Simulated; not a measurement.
# Geometry relaxation, with input and output: AlSiH3Cl2F

AlSiH3Cl2F, multiplicity 2, computed with UHF/def2-SVP.

The input holds or restrains some coordinates. It belongs to a series of runs on one base structure; here: pulled along the bonds that form and break, towards end A.

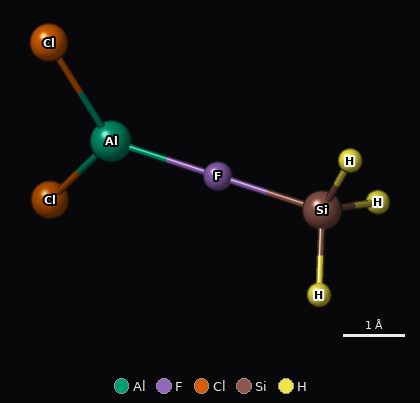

Figure 1. The input geometry (ball-and-stick view, seen at a tilt). Sticks mark near contacts.

The input
```yaml
crystal:
  periodic: [false, false, false]
  atoms:
    - { symbol: Al, position_ang: [0.0, 0.0, 0.0] }
    - { symbol: F, position_ang: [0.0, 0.0, 1.94] }
    - { symbol: Cl, position_ang: [1.9312, 0.0, -1.115] }
    - { symbol: Cl, position_ang: [-1.9312, 0.0, -1.115] }
    - { symbol: Si, position_ang: [0.0, 0.0, 3.83] }
    - { symbol: H, position_ang: [-0.7436, -1.1581, 4.3174] }
    - { symbol: H, position_ang: [1.3747, -0.0649, 4.3174] }
    - { symbol: H, position_ang: [-0.6311, 1.223, 4.3174] }
magnetization:
  spin_polarized: true
  initial_magnetization: 1
basis:
  gaussian: { orbitals: def2-SVP }
hamiltonian:
  xc: hf
relax:
  f_tol: 0.15
  max_steps: 25
  restrain:
    - { distance: [1, 4], at: 2.79, k: 30.0 }
    - { distance: [0, 1], at: 1.69, k: 30.0 }
```

Run as:
```bash
dft run input.yaml --threads 2 --pin off --max-ram 3072MiB --backend cpu --events-out ev --progress --plain --runs-dir out
```

Log
```
The last accepted step is kept in [file] (removed where the run ends without a failure and the disk answers)
Engine: dft, x86_64-unknown-linux-gnu
Functional definition: HF
  exchange = exact_x
  correlation = 0
989 factors; integrals over basis functions are off by at most 5.8e-4 eV
mean field evaluation 1: about -42191.9504 eV, gradient 1.8e1 eV
mean field evaluation 2: about -42191.9859 eV, gradient 1.8e1 eV
mean field evaluation 4: about -42194.0575 eV, gradient 2.0e0 eV
mean field evaluation 8: about -42194.1164 eV, gradient 1.2e-1 eV
mean field evaluation 16: about -42190.3839 eV, gradient 1.6e1 eV
mean field evaluation 32: about -42193.6866 eV, gradient 1.8e0 eV
mean field -42194.11669301 eV, -1550.6051882685 hartree, gradient 2.2e-5 eV, S^2 0.757084; 0 other end points of the search recorded, 0 dependent functions left out
the calculation of the forces begins
reference -42194.11669301 eV, -1550.6051882685 hartree; 37, 36 occupied and 64, 65 virtual orbitals, 989 factors
relax step   1: F+E_penalty+E_count = -42194.11669301 eV  Δ(F+E_penalty+E_count) = +0.000e0 eV  max|allowed force component| = 3.531e0 eV/Å  E_restraint = 13.08750000 eV  max|allowed force component, restraints' pulls added| = 3.097e1 eV/Å  Δτ_max = 0.0000 Å  (103 SCF iters, accepted)
  distance F 1 - Si 4 = 1.8900 Å
  distance Al 0 - F 1 = 1.9400 Å
these checks for a lower state are left out or cut short: starts, cluster_reference, orbital_swaps, neighbouring_geometries, increment
989 factors; integrals over basis functions are off by at most 6.5e-4 eV
mean field -42194.33643273 eV, -1550.6132635545 hartree, gradient 2.8e-5 eV, S^2 0.761450; 0 other end points of the search recorded, 0 dependent functions left out
the calculation of the forces begins
reference -42194.33643273 eV, -1550.6132635545 hartree; 37, 36 occupied and 64, 65 virtual orbitals, 989 factors
relax step   2: F+E_penalty+E_count = -42194.33643273 eV  Δ(F+E_penalty+E_count) = -2.197e-1 eV  max|allowed force component| = 4.762e0 eV/Å  E_restraint = 4.33549709 eV  max|allowed force component, restraints' pulls added| = 2.419e1 eV/Å  Δτ_max = 0.1985 Å  (51 SCF iters, accepted)
  distance F 1 - Si 4 = 2.2670 Å
  distance Al 0 - F 1 = 1.8146 Å
these checks for a lower state are left out or cut short: starts, cluster_reference, orbital_swaps, neighbouring_geometries, increment
989 factors; integrals over basis functions are off by at most 6.2e-4 eV
mean field evaluation 64: about -42194.7532 eV, gradient 7.5e0 eV
mean field -42195.13478749 eV, -1550.6426025507 hartree, gradient 5.4e-5 eV, S^2 0.764445; 0 other end points of the search recorded, 0 dependent functions left out
the calculation of the forces begins
reference -42195.13478749 eV, -1550.6426025507 hartree; 37, 36 occupied and 64, 65 virtual orbitals, 989 factors
relax step   3: F+E_penalty+E_count = -42195.13478749 eV  Δ(F+E_penalty+E_count) = -7.984e-1 eV  max|allowed force component| = 2.169e0 eV/Å  E_restraint = 0.65480298 eV  max|allowed force component, restraints' pulls added| = 6.277e0 eV/Å  Δτ_max = 0.1948 Å  (38 SCF iters, accepted)
  distance F 1 - Si 4 = 2.5930 Å
  distance Al 0 - F 1 = 1.6205 Å
these checks for a lower state are left out or cut short: starts, cluster_reference, orbital_swaps, neighbouring_geometries, increment
989 factors; integrals over basis functions are off by at most 6.7e-4 eV
mean field -42195.45571080 eV, -1550.6543962646 hartree, gradient 4.4e-5 eV, S^2 0.760431; 0 other end points of the search recorded, 0 dependent functions left out
the calculation of the forces begins
reference -42195.45571080 eV, -1550.6543962646 hartree; 37, 36 occupied and 64, 65 virtual orbitals, 989 factors
relax step   4: F+E_penalty+E_count = -42195.45571080 eV  Δ(F+E_penalty+E_count) = -3.209e-1 eV  max|allowed force component| = 1.849e0 eV/Å  E_restraint = 0.00606802 eV  max|allowed force component, restraints' pulls added| = 1.380e0 eV/Å  Δτ_max = 0.1969 Å  (38 SCF iters, accepted)
  distance F 1 - Si 4 = 2.8027 Å
  distance Al 0 - F 1 = 1.6744 Å
these checks for a lower state are left out or cut short: starts, cluster_reference, orbital_swaps, neighbouring_geometries, increment
989 factors; integrals over basis functions are off by at most 7.0e-4 eV
mean field -42195.64800790 eV, -1550.6614630528 hartree, gradient 3.6e-5 eV, S^2 0.754057; 0 other end points of the search recorded, 0 dependent functions left out
the calculation of the forces begins
reference -42195.64800790 eV, -1550.6614630528 hartree; 37, 36 occupied and 64, 65 virtual orbitals, 989 factors
relax step   5: F+E_penalty+E_count = -42195.64800790 eV  Δ(F+E_penalty+E_count) = -1.923e-1 eV  max|allowed force component| = 1.705e0 eV/Å  E_restraint = 0.02306944 eV  max|allowed force component, restraints' pulls added| = 8.823e-1 eV/Å  Δτ_max = 0.1948 Å  (37 SCF iters, accepted)
  distance F 1 - Si 4 = 2.8281 Å
  distance Al 0 - F 1 = 1.6809 Å
these checks for a lower state are left out or cut short: starts, cluster_reference, orbital_swaps, neighbouring_geometries, increment
989 factors; integrals over basis functions are off by at most 6.7e-4 eV
mean field -42195.66384992 eV, -1550.6620452362 hartree, gradient 4.5e-5 eV, S^2 0.754775; 0 other end points of the search recorded, 0 dependent functions left out
the calculation of the forces begins
reference -42195.66384992 eV, -1550.6620452362 hartree; 37, 36 occupied and 64, 65 virtual orbitals, 989 factors
relax step   6: F+E_penalty+E_count = -42195.66384992 eV  Δ(F+E_penalty+E_count) = -1.584e-2 eV  max|allowed force component| = 1.359e0 eV/Å  E_restraint = 0.01602568 eV  max|allowed force component, restraints' pulls added| = 1.493e-1 eV/Å  Δτ_max = 0.0479 Å  (38 SCF iters, accepted)
  distance F 1 - Si 4 = 2.8122 Å
  distance Al 0 - F 1 = 1.6660 Å
989 factors; integrals over basis functions are off by at most 6.7e-4 eV
mean field evaluation 96: about -42195.0301 eV, gradient 1.3e1 eV
```

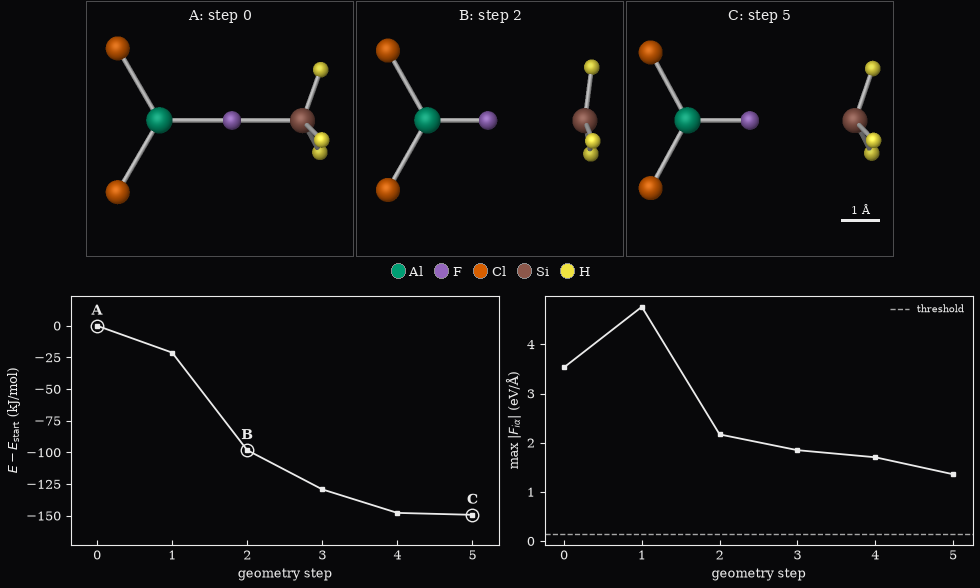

Figure 2. Frames of the restrained relaxation (ball-and-stick view, seen at a tilt) above the curves, on which the letters mark them (the first geometry is step 0 here and step 1 in the log).

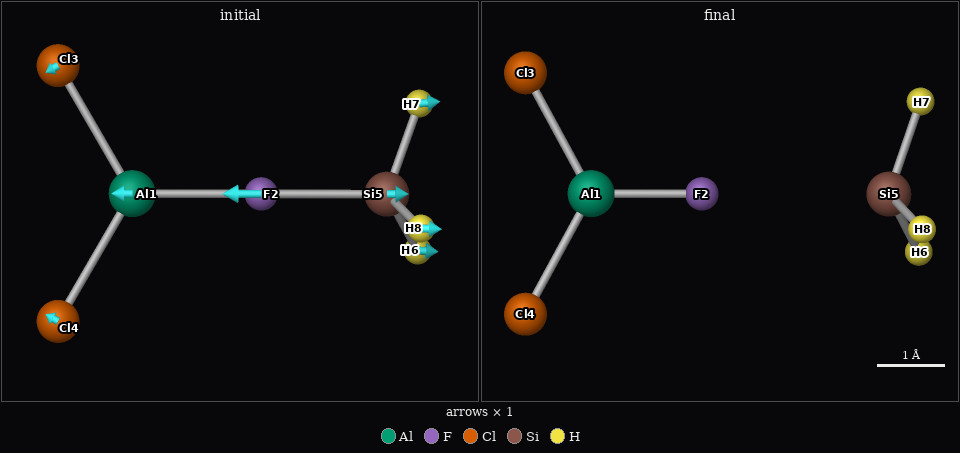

Figure 3. Before (left) and after (right) the restrained relaxation, at one scale (ball-and-stick view, seen at a tilt). The teal arrows give the displacements, at true length. The atom that moves furthest after the best rigid fit is F2 (0.59 Å). By element the largest moves are F 0.59 Å, Si 0.33 Å, H 0.32 Å, Al 0.32 Å, Cl 0.22 Å. Distances before and after: F2–Si5 1.890 → 2.812 Å, Al1–F2 1.940 → 1.666 Å, Al1–Cl3 2.230 → 2.073 Å, Si5–H6 1.460 → 1.486 Å. Bonds break: F2–Si5 (1.89 → 2.81 Å). Among the angles that change: Cl3–Al1–Cl4 120.0° → 123.1°. The energy falls by 149.3 kJ/mol in 5 geometry steps. Largest force component: 3.5 eV/Å at the start, 1.4 eV/Å at the end. (Atoms are counted from 1 in the order of the input.)

```
mean field -42195.66384992 eV, -1550.6620452362 hartree, gradient 4.5e-5 eV, S^2 0.754775; 1 other end points of the search recorded, 0 dependent functions left out
the calculation of the forces begins
reference -42195.66384992 eV, -1550.6620452362 hartree; 37, 36 occupied and 64, 65 virtual orbitals, 989 factors
Total energy: -42195.66384992 eV, -1550.6620452362 hartree
Atom 0 at    -0.000419     0.000194    -0.317458 Å, force    -0.000402    -0.001193     0.673744 eV/Å
Atom 1 at    -0.000683    -0.000245     1.348528 Å, force    -0.001011     0.000664    -1.359273 eV/Å
Atom 2 at     1.822615     0.000090    -1.304288 Å, force    -0.048666     0.000337     0.019672 eV/Å
Atom 3 at    -1.823280     0.000091    -1.304625 Å, force     0.048388     0.000337     0.019586 eV/Å
Atom 4 at     0.001243    -0.000160     4.160701 Å, force     0.002062    -0.000233     0.515947 eV/Å
Atom 5 at    -0.760549    -1.184942     4.635176 Å, force     0.019675     0.031430     0.042537 eV/Å
Atom 6 at     1.406573    -0.066421     4.639593 Å, force    -0.036709     0.001778     0.045509 eV/Å
Atom 7 at    -0.645500     1.251394     4.634574 Å, force     0.016663    -0.033120     0.042278 eV/Å
Dipole moment:     0.000250     0.000276    -0.348832 e Å
```

Trajectory as extended XYZ (Å, eV, eV/Å), 6 frames, from step=1 to step=6
```
8
Properties=species:S:1:pos:R:3:forces:R:3 step=1 energy=-42194.11669
Al    0.0000    0.0000    0.0000    0.0005  -0.0002  -1.5828
F     0.0000    0.0000    1.9400    0.0002   0.0001   3.5310
Cl    1.9312    0.0000   -1.1150   -0.7958   0.0001   0.3582
Cl   -1.9312    0.0000   -1.1150    0.7953   0.0001   0.3587
Si    0.0000    0.0000    3.8300   -0.0006  -0.0007  -1.3825
H    -0.7436   -1.1581    4.3174   -0.1632  -0.2559  -0.4279
H     1.3747   -0.0649    4.3174    0.3026  -0.0145  -0.4268
H    -0.6311    1.2230    4.3174   -0.1390   0.2710  -0.4278
8
Properties=species:S:1:pos:R:3:forces:R:3 step=2 energy=-42194.33643
Al    0.0000    0.0000   -0.0531   -0.0001   0.0002   1.2146
F     0.0000    0.0000    1.7615   -0.0008   0.0001  -4.7620
Cl    1.9012    0.0000   -1.1260   -1.5962   0.0000   0.9624
Cl   -1.9012    0.0000   -1.1259    1.5959   0.0000   0.9625
Si    0.0000    0.0000    4.0285    0.0037  -0.0007   0.9593
H    -0.7748   -1.2069    4.3357   -0.0528  -0.0816   0.2204
H     1.4324   -0.0676    4.3358    0.0953  -0.0045   0.2226
H    -0.6576    1.2745    4.3357   -0.0451   0.0866   0.2202
8
Properties=species:S:1:pos:R:3:forces:R:3 step=3 energy=-42195.13479
Al    0.0000    0.0000   -0.0537   -0.0003   0.0001  -2.1691
F     0.0000    0.0000    1.5667   -0.0003   0.0000  -0.2127
Cl    1.8720    0.0000   -1.1085   -1.1637   0.0000   0.6748
Cl   -1.8720    0.0000   -1.1084    1.1636   0.0000   0.6748
Si    0.0000    0.0000    4.1597    0.0014  -0.0002   0.3669
H    -0.7803   -1.2154    4.3454   -0.1435  -0.2226   0.2212
H     1.4425   -0.0681    4.3456    0.2647  -0.0125   0.2231
H    -0.6623    1.2835    4.3454   -0.1219   0.2352   0.2209
8
Properties=species:S:1:pos:R:3:forces:R:3 step=4 energy=-42195.45571
Al   -0.0001    0.0000   -0.2506   -0.0001   0.0000   1.8486
F    -0.0002    0.0000    1.4238   -0.0003   0.0001  -1.5792
Cl    1.7954    0.0000   -1.1960    0.8035   0.0000  -0.4681
Cl   -1.7957    0.0000   -1.1960   -0.8039   0.0000  -0.4682
Si    0.0003   -0.0001    4.2265    0.0023  -0.0003  -0.3914
H    -0.7820   -1.2181    4.4944    0.0037   0.0061   0.3523
H     1.4460   -0.0683    4.4959   -0.0084   0.0004   0.3539
H    -0.6637    1.2864    4.4942    0.0031  -0.0063   0.3521
8
Properties=species:S:1:pos:R:3:forces:R:3 step=5 energy=-42195.64801
Al   -0.0003    0.0000   -0.3623   -0.0003   0.0005   1.1555
F    -0.0004    0.0002    1.3186   -0.0006  -0.0001  -1.7045
Cl    1.8296    0.0000   -1.3308   -0.0319  -0.0001  -0.0192
Cl   -1.8301    0.0000   -1.3309    0.0316  -0.0001  -0.0193
Si    0.0008   -0.0001    4.1467    0.0076  -0.0012   1.1594
H    -0.7587   -1.1820    4.6827    0.1331   0.2077  -0.1904
H     1.4032   -0.0663    4.6859   -0.2522   0.0119  -0.1910
H    -0.6440    1.2482    4.6823    0.1127  -0.2187  -0.1904
8
Properties=species:S:1:pos:R:3:forces:R:3 step=6 energy=-42195.66385
Al   -0.0004    0.0002   -0.3175   -0.0004  -0.0012   0.6737
F    -0.0007   -0.0002    1.3485   -0.0010   0.0007  -1.3593
Cl    1.8226    0.0001   -1.3043   -0.0487   0.0003   0.0197
Cl   -1.8233    0.0001   -1.3046    0.0484   0.0003   0.0196
Si    0.0012   -0.0002    4.1607    0.0021  -0.0002   0.5159
H    -0.7605   -1.1849    4.6352    0.0197   0.0314   0.0425
H     1.4066   -0.0664    4.6396   -0.0367   0.0018   0.0455
H    -0.6455    1.2514    4.6346    0.0167  -0.0331   0.0423
```

Key numbers

| quantity | value |
| --- | --- |
| outcome | converged under the restraints of the input |
| total energy | −42195.6638 eV |
| mean-field energy | −42195.6638 eV |
| ⟨S²⟩ | 0.755 |
| largest force (length of the vector) at the end, held atoms and coordinates included | 1.359 eV/Å |
| hardware | 2 threads of Intel Xeon (Granite Rapids), 32 GiB of memory available, shared host |
| wall time | 10 s (CPU time 20 s) |
| peak memory | 0.32 GiB |
